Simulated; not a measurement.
# Structure of KLaSe₂

KLaSe₂, tetragonal, space group P4̄m2 (No. 115), a = 4.667 Å and c = 7.676 Å. The picture shows the structure after relaxing cell and atoms with PBEsol.

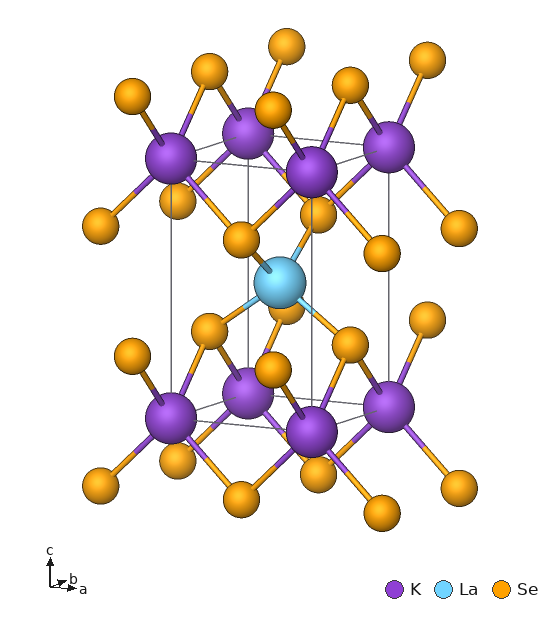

The frame is the conventional cell. Atoms beyond the cell are drawn where they complete the neighbours of those inside.

Around each K lie four Se, 3.21 Å away. Each La has four Se neighbours, 2.85 Å away, at the corners of a regular tetrahedron. The LaSe₄ tetrahedra share corners with one another. Each Se is bound to two K and two La. Taken together, the bonds run through the whole crystal in three dimensions.

With 1 formula unit in a cell of 167.2 Å³ the density is 3.34 g/cm³. The structure was constructed for the calculation and doesn't come from an experiment.

The run (cell relaxation, PBEsol, KLaSe2, 4 atoms, k-mesh 6×6×4, cutoff 420 eV) took 28 s on 4 threads of Arm Neoverse V1, shared host.
